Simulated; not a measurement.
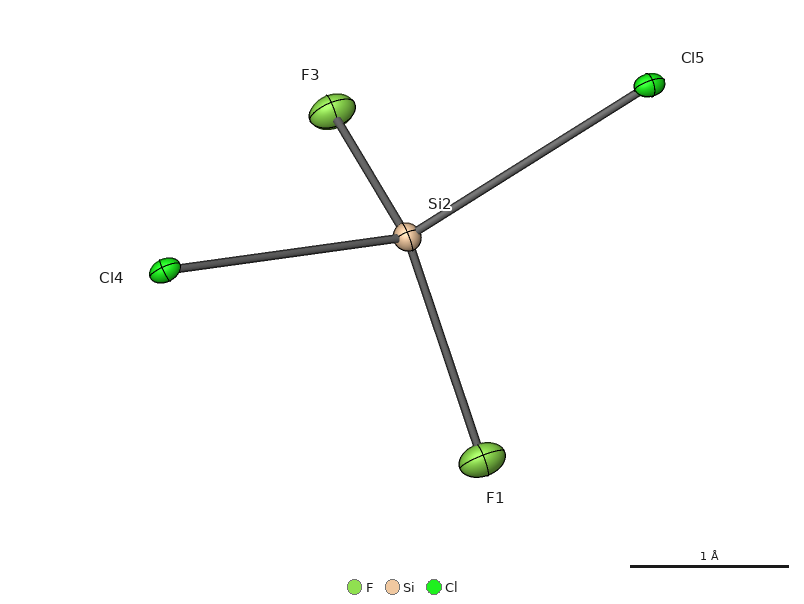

Displacement ellipsoids at the 50 % level, enlarged 2 times, from the internal vibrations of the free molecule (harmonic, no overall translation or rotation; no half-axis is drawn under 0.075 Å). Vibrations computed with RKS PBE0-D4/def2-TZVP. Temperature: 0 K (zero-point motion alone).

List U_eq and the three principal root-mean-square amplitudes for each kind of atom.

```tsv
atom	U_eq (Å²)	rms amplitudes (Å)
F1, F3	0.0018	0.034, 0.044, 0.049
Si2	0.00089	0.028, 0.031, 0.031
Cl4, Cl5	0.00076	0.022, 0.026, 0.033
```

Time and hardware: the PBE0-D4/def2-TZVP vibrational analysis behind this took 19 s of wall time on one NVIDIA H100 GPU, with 2 threads of AMD EPYC 7R13. Shared host and GPU; development build.
